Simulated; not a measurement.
# Layer-resolved density of states of H/Pt(111)

The density of states of H/Pt(111), projected onto the atoms of each layer (PBE, 6 × 6 k-points in the plane). Symbols along the top name the layers, the dashed line is the Fermi level. The brightest or darkest 1 % of values share one colour.

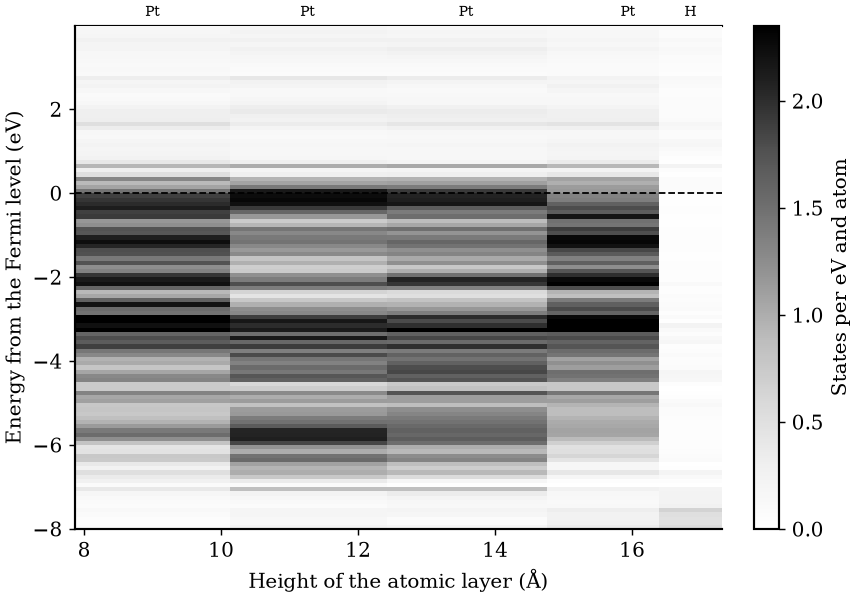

Within 1 eV of the Fermi level the Pt layer at 9.0 Å has the most states, 1.25 per eV and atom, and the H layer at 16.9 Å (one atom a cell, where full layers have four) the fewest, 0.06. There is one H atom to 26.6 Å² of surface. H sits on the upper face alone, in fcc hollows; whether it would rather sit elsewhere isn't told here. The lower face is bare. Spin–orbit coupling is left out.

Values given without a source come from calculations.

Cost of the run (relaxation of atoms and DOS, PBE, HPt16, 17 atoms, k-mesh 6×6×1, cutoff 420 eV): 1.9 min of wall time on 4 threads of Arm Neoverse V2, shared host.
